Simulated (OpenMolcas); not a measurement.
# A workflow on SiCNF2 (SMILES N#C[Si](F)F), part 2 of 4

OpenMolcas 26.06. The steps go on from the part before.

### Step 4. An energy scan at CASPT2(3,3)/ANO-R1 (sfX2C, RICD fitting, ipea shift 0.25 Eh, pt2 variant SS) (run 3)

step3.inp reads:

```
>>> EXPORT MOLCAS_PRINT=2
>>> COPY $CurrDir/step2.RasOrb $Project.RasOrb
>>> ForEach K in (1, 2, 3, 4, 5, 6, 7, 8, 9)

&GATEWAY
  COORD
  $CurrDir/point$K.xyz
  BASIS
  ANO-R1
  GROUP
  NoSym
  RICD

&SEWARD

&RASSCF
  FILEORB
  $Project.RasOrb
  SPIN
  2
  NACTEL
  3 0 0
  INACTIVE
  21
  RAS2
  3
  ORBLISTING
  Nothing

&CASPT2
  IMAGINARY
  0.2
  FROZEN
  9
>>> EndDo
```

Command:

```
$ export MOLCAS_MEM=1860
$ pymolcas step3.inp > step3.log
```

The program printed:

```text
--- Start Module: gateway ---

                                              &GATEWAY

                       available to each process: 1.9 GB of memory, 1 thread

++    Symmetry information:
      ---------------------

                    Character Table for C1

                             E
                    a        1  x, y, xy, Rz, z, xz, Ry, yz, Rx, I
--

++    Basis set information:
      ----------------------

      Basis set label: N.ANO-R...3S2P1D.

      Electronic valence basis set:
      ------------------
      Associated Effective Charge   7.000000 au
      Associated Actual Charge      7.000000 au
      Nuclear Model: Finite nucleus - Gaussian distribution
        Gaussian exponent, Xi/bohr**(-2):  6.28656E+08

      Shell  nPrim  nBasis  Cartesian Spherical Contaminant
         s      13       3        X
         p       8       2        X
         d       4       1                 X

      Basis set label: C.ANO-R...3S2P1D.

      Electronic valence basis set:
      ------------------
      Associated Effective Charge   6.000000 au
      Associated Actual Charge      6.000000 au
      Nuclear Model: Finite nucleus - Gaussian distribution
        Gaussian exponent, Xi/bohr**(-2):  6.80775E+08

      Shell  nPrim  nBasis  Cartesian Spherical Contaminant
         s      12       3        X
         p       7       2        X
         d       3       1                 X

      Basis set label: SI.ANO-R...4S3P1D.

      Electronic valence basis set:
      ------------------
      Associated Effective Charge  14.000000 au
      Associated Actual Charge     14.000000 au
      Nuclear Model: Finite nucleus - Gaussian distribution
        Gaussian exponent, Xi/bohr**(-2):  4.34677E+08

      Shell  nPrim  nBasis  Cartesian Spherical Contaminant
         s      16       4        X
         p      11       3        X
         d       7       1                 X

      Basis set label: F.ANO-R...3S2P1D.

      Electronic valence basis set:
      ------------------
      Associated Effective Charge   9.000000 au
      Associated Actual Charge      9.000000 au
      Nuclear Model: Finite nucleus - Gaussian distribution
        Gaussian exponent, Xi/bohr**(-2):  5.35469E+08

      Shell  nPrim  nBasis  Cartesian Spherical Contaminant
         s      13       3        X
         p       8       2        X
         d       4       1                 X
--

++    Molecular structure info:
      -------------------------

                    ************************************************
                    **** Cartesian Coordinates / bohr, angstrom ****
                    ************************************************

     Center  Label                x              y              z                     x              y              z
        1      N1               2.518500      -1.938723       2.317777              1.332733      -1.025928       1.226515
        2      C2               1.227628      -0.923184       0.887633              0.649633      -0.488528       0.469715
        3      SI3             -0.364339       0.404590      -1.461703             -0.192800       0.214100      -0.773500
        4      F4              -3.128631      -0.722631      -1.431468             -1.655600      -0.382400      -0.757500
        5      F5              -0.511927       3.335178      -0.911415             -0.270900       1.764900      -0.482300

                    ***************************************
                    *    InterNuclear Distances / bohr    *
                    ***************************************

               1 N1            2 C2            3 SI3           4 F4            5 F5
    1 N1       0.000000
    2 C2       2.177839        0.000000
    3 SI3      5.299656        3.133165        0.000000
    4 F4       6.886640        4.939174        2.985440        0.000000
    5 F5       6.886596        4.939258        2.985455        4.856275        0.000000

                    *******************************************
                    *    InterNuclear Distances / angstrom    *
                    *******************************************

               1 N1            2 C2            3 SI3           4 F4            5 F5
    1 N1       0.000000
    2 C2       1.152463        0.000000
    3 SI3      2.804457        1.658000        0.000000
    4 F4       3.644253        2.613698        1.579827        0.000000
    5 F5       3.644229        2.613743        1.579835        2.569830        0.000000

                    **************************************
                    *    Valence Bond Angles / degree    *
                    **************************************
                          Atom centers                 Phi
                      4 F4       3 SI3      5 F5       108.84
--

            Nuclear Potential Energy            205.83797189 au

--- Stop Module: gateway /rc=_RC_ALL_IS_WELL_ ---

--- Start Module: seward ---

                                              &SEWARD

                       available to each process: 1.9 GB of memory, 1 thread

[... 125 lines left out ...]
      Convergence after 42 iterations
[... 12 lines left out ...]
      conf/sym  111     Coeff  Weight
[... 14 lines left out ...]
      RASSCF energy for state  1                   -581.14047436
[... 42 lines left out ...]
      Dipole Moment (debye):
[... 125 lines left out ...]
      Imaginary shift                            0.20
[... 49 lines left out ...]
      Total energy:            -581.8381271937
[... 277 lines left out ...]
                                         RASSCF iterations: Energy and convergence statistics
[... 21 lines left out ...]
      energy=    -581.160314
[... 11 lines left out ...]
++    Final optimization conditions:
[... 17 lines left out ...]
      Von Neumann Entropy (Root   1) =  0.71145
[... 113 lines left out ...]
 ###    WARNING: User changed nr of frozen orbitals.                         ###
[... 87 lines left out ...]
      Reference energy:        -581.1603142266
[... 213 lines left out ...]
      Nuclear repulsion energy =  194.97973722
[... 88 lines left out ...]
      printout of CI-coefficients larger than  0.05 for root  1
[... 9 lines left out ...]
      *                                                    Final results                                                     *
[... 19 lines left out ...]
::    RASSCF root number  1 Total energy:   -581.15072470
[... 102 lines left out ...]
      Spin density orbitals for root   1 are written to the SPDORB.1 file
[... 97 lines left out ...]
  FINAL CASPT2 RESULT:
[... 30 lines left out ...]
::    CASPT2 Root  1     Total energy:   -581.84991915
[... 270 lines left out ...]
      Note: transformation to natural orbitals
[... 8 lines left out ...]
      Natural orbitals and occupation numbers for root  1
[... 20 lines left out ...]
      Final state energy(ies):
[... 104 lines left out ...]
      Natural orbitals for root   1 are written to the RASORB.1 file
[... 72 lines left out ...]
 Compute H0 matrices for state    1
[... 33 lines left out ...]
      Reference weight:           0.83164
[... 285 lines left out ...]
      Convergence after 18 iterations
[... 12 lines left out ...]
      conf/sym  111     Coeff  Weight
[... 14 lines left out ...]
      RASSCF energy for state  1                   -581.06195943
[... 42 lines left out ...]
      Dipole Moment (debye):
[... 125 lines left out ...]
      Imaginary shift                            0.20
[... 49 lines left out ...]
      Total energy:            -581.7727981823
[... 277 lines left out ...]
                                         RASSCF iterations: Energy and convergence statistics
[... 21 lines left out ...]
      energy=    -581.039735
[... 13 lines left out ...]
++    Final optimization conditions:
[... 17 lines left out ...]
      Von Neumann Entropy (Root   1) =  0.74236
[... 112 lines left out ...]
 ###    WARNING: User changed nr of frozen orbitals.                         ###
[... 87 lines left out ...]
      Reference energy:        -581.0397353034
[... 213 lines left out ...]
      Nuclear repulsion energy =  168.13064581
[... 88 lines left out ...]
      printout of CI-coefficients larger than  0.05 for root  1
[... 11 lines left out ...]
      *                                                    Final results                                                     *
[... 19 lines left out ...]
::    RASSCF root number  1 Total energy:   -581.04041453
[... 101 lines left out ...]
      Spin density orbitals for root   1 are written to the SPDORB.1 file
[... 96 lines left out ...]
  FINAL CASPT2 RESULT:
[... 30 lines left out ...]
::    CASPT2 Root  1     Total energy:   -581.73603333
[... 270 lines left out ...]
      Note: transformation to natural orbitals
[... 10 lines left out ...]
      Natural orbitals and occupation numbers for root  1
[... 20 lines left out ...]
      Final state energy(ies):
[... 103 lines left out ...]
      Natural orbitals for root   1 are written to the RASORB.1 file
[... 72 lines left out ...]
 Compute H0 matrices for state    1
[... 32 lines left out ...]
      Reference weight:           0.82843
[... 285 lines left out ...]
      Convergence after 17 iterations
[... 12 lines left out ...]
      conf/sym  111     Coeff  Weight
[... 16 lines left out ...]
      RASSCF energy for state  1                   -581.04074242
[... 42 lines left out ...]
      Dipole Moment (debye):
[... 46 lines left out ...]
++    Natural Bond Order analysis
      ---------------------------
      Based on LoProp computed density
      -------------------------------------------------------------------------------------
      Atom A       Atom B       Bond Order
      -------------------------------------------------------------------------------------
      NBO located      0.998 non-bonded electrons on atom N1
      NBO located      0.994 non-bonded electrons on atom C2
      NBO located      1.000 non-bonded electrons on atom SI3
      NBO located      0.995 non-bonded electrons on atom SI3
      NBO located      1.000 non-bonded electrons on atom SI3
      NBO located      0.998 non-bonded electrons on atom SI3
      NBO located      0.997 non-bonded electrons on atom SI3
      NBO located      1.000 non-bonded electrons on atom F4
      NBO located      1.001 non-bonded electrons on atom F4
      NBO located      1.000 non-bonded electrons on atom F5
      NBO located      1.001 non-bonded electrons on atom F5
      NBO located      1.007 non-bonded electrons on atom F5
      The remaining   12.269 electrons are to be considered as diffuse
--

--

      Average orbitals are written to the RASORB file
      Natural orbitals for root   1 are written to the RASORB.1 file
      Spin density orbitals for root   1 are written to the SPDORB.1 file

--- Stop Module: rasscf /rc=_RC_ALL_IS_WELL_ ---
--- Module rasscf spent 1 second ---

--- Start Module: caspt2 ---

                                              &CASPT2

                       available to each process: 1.9 GB of memory, 1 thread

 ###############################################################################
 ###    WARNING: User changed nr of frozen orbitals.                         ###
 ###############################################################################

++    Wave function specifications:
      -----------------------------

      Number of closed shell electrons          24
      Number of electrons in active shells       3
      Max number of holes in RAS1 space          0
      Max number of electrons in RAS3 space      0
      Number of inactive orbitals               12
      Number of active orbitals                  3
      Number of secondary orbitals              50
      Spin quantum number                      0.5
      State symmetry                             1
      Number of CSFs                             8
      Number of CASSCF root(s) available         1
      CASPT2 state passed to geometry opt.       1
      A file JOBMIX will be created
      This is a CASSCF or RASSCF reference function
--

++    Orbital specifications:
      -----------------------

      Symmetry species                           1
                                                 a
      Frozen orbitals                            9
      Inactive orbitals                         12
      Active orbitals                            3
      Secondary orbitals                        50
      Deleted orbitals                           0
      Number of basis functions                 74
--

++    CASPT2 specifications:
      ----------------------

      Type of calculation                        SS-CASPT2
      Fock operator                              state-specific
      IPEA shift                                 0.25
      Real shift                                 0.00
      Imaginary shift                            0.20
      The input orbitals will be transformed to quasi-canonical
--

--------------------------------------------------------------------------------
 Estimated memory requirements:
  POLY3 :                   250248
  RHS:                      465800
  SIGMA :                   448900
  PRPCTL:                        0
 Available workspace:    232486838

++ CASPT2 computation for group   1

********************************************************************************
 Multi-State initialization phase begins for group   1
--------------------------------------------------------------------------------
********************************************************************************
 Compute H0 matrices for state    1
--------------------------------------------------------------------------------
--------------------------------------------------------------------------------
 H0 matrices have been computed.

********************************************************************************
  CASPT2 EQUATION SOLUTION
--------------------------------------------------------------------------------

  Total nr of CASPT2 parameters:
   Before reduction:      316365
   After  reduction:      309990

 Variance of |WF0>:       3.0538416173

 The contributions to the second order correlation energy in atomic units.
-----------------------------------------------------------------------------------------------------------------------------
  IT.      VJTU        VJTI        ATVX        AIVX        VJAI        BVAT        BJAT        BJAI        TOTAL       RNORM
-----------------------------------------------------------------------------------------------------------------------------
   1    -0.004463   -0.001612   -0.005110   -0.048177   -0.015969   -0.010190   -0.050297   -0.552969   -0.688787    0.004583
   2    -0.004576   -0.001655   -0.005147   -0.048608   -0.016015   -0.010198   -0.050294   -0.552994   -0.689487    0.000515
   3    -0.004576   -0.001656   -0.005148   -0.048621   -0.016015   -0.010198   -0.050299   -0.552992   -0.689505    0.000060
   4    -0.004577   -0.001656   -0.005147   -0.048617   -0.016014   -0.010198   -0.050299   -0.552991   -0.689500    0.000007
-----------------------------------------------------------------------------------------------------------------------------

  FINAL CASPT2 RESULT:

      Reference energy:        -581.0407424228
      E2 (Non-variational):      -0.6894995080
      Shift correction:          -0.0034482307
      E2 (Variational):          -0.6929477387
      Total energy:            -581.7336901615
      Residual norm:              0.0000007986
      Reference weight:           0.82865

      Contributions to the CASPT2 correlation energy
      Active & Virtual Only:         -0.0153457146
      One Inactive Excited:          -0.1034924165
      Two Inactive Excited:          -0.5706613769

++ Denominators, etc.
--------------------------------------------------------------------------------------------------------------
 Report on small energy denominators, large coefficients, and large energy contributions.
CASE  SYMM ACTIVE-MIX  NON-ACTIVE INDICES          DENOMINATOR     RHS VALUE       COEFFICIENT     CONTRIBUTION
VJTU     1  Mu1.0004  In1.019                       1.09278780     -0.04833129      0.04291027     -0.00207391
VJTU     1  Mu1.0005  In1.019                       1.15788683      0.04039742     -0.03424545     -0.00138343
VJTU     1  Mu1.0001  In1.020                       0.23052855     -0.00000002      0.00000005     -0.00000000
[... 24 lines of this table left out ...]
BJAIM    1  Se1.029 In1.019 Se1.047 In1.020         2.57080531      0.08851560     -0.03413540     -0.00302152
--

   (Skipping property calculation,
    use PROP keyword to activate)
--

  Total CASPT2 energies:
::    CASPT2 Root  1     Total energy:   -581.73369016

  A NEW JOBIPH FILE NAMED 'JOBMIX' IS PREPARED.
********************************************************************************
--- Stop Module: caspt2 /rc=_RC_ALL_IS_WELL_ ---

>>> END FOREACH

.##################.
.# Happy landing! #.
.##################.

    Timing: Wall=39.92 User=35.61 System=4.16
```

Run time: 40 s. Hardware: 1 thread of Intel Xeon 6975P-C (Granite Rapids), shared host; peak memory 0.085 GiB.

The scan, from its lowest point:

| Si3–C2 (Å) | energy (kJ/mol) |
| --- | --- |
| 1.658 | 52.0 |
| 1.842 | 0.0 |
| 2.026 | 21.1 |
| 2.302 | 102.8 |
| 2.671 | 223.6 |
| 3.131 | 308.3 |
| 3.684 | 320.1 |
| 4.420 | 324.4 |
| 5.525 | 326.2 |

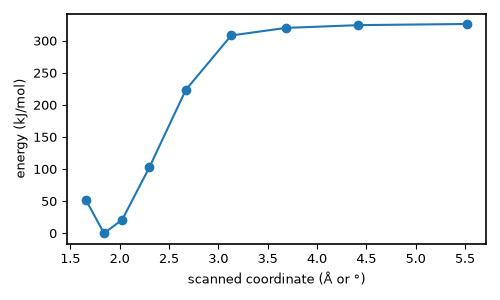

Energy along the scan.

(Continued in part 3 of 4.)
